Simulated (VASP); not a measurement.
# Mo(111), layer by layer

A slab of 11 layers with Mo(111) faces, not relaxed. A PBE calculation by VASP (a plane-wave cutoff of 300 eV and 12 × 12 × 1 k-points). The map gives each layer's density of states an atom. Energies come in steps of 0.2 eV.

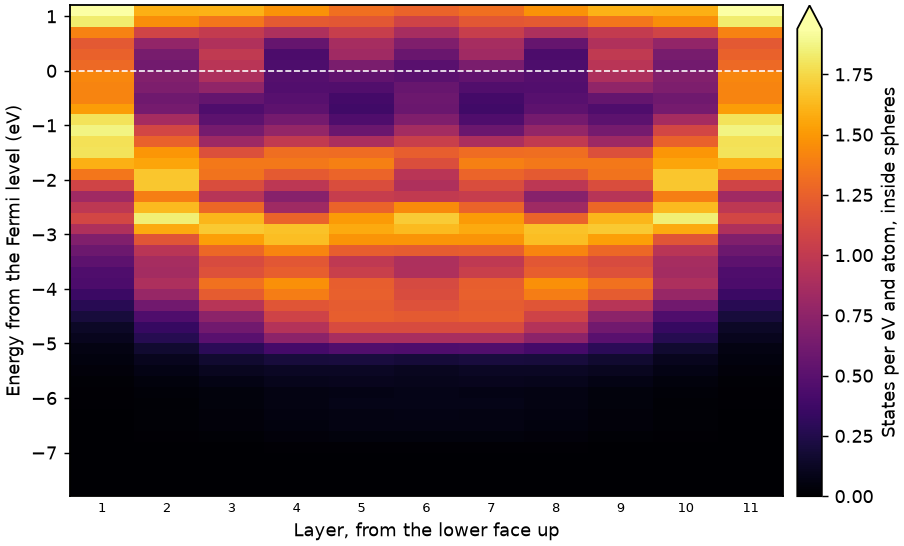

On average between −2 and 0 eV the outermost layers have 1.6 states per eV and atom, the middle layer 0.82. Between 0 and 1 eV the outermost layers have 1.4 states per eV and atom on average, the middle layer 0.74. Spin–orbit coupling isn't included.

The run (VASP, SCF, bands and DOS, PBE, Mo, 11 atoms, k-mesh 12×12×1, cutoff 300 eV) took 1.8 min on 4 MPI ranks of Intel Xeon 6975P-C (Granite Rapids), shared host.
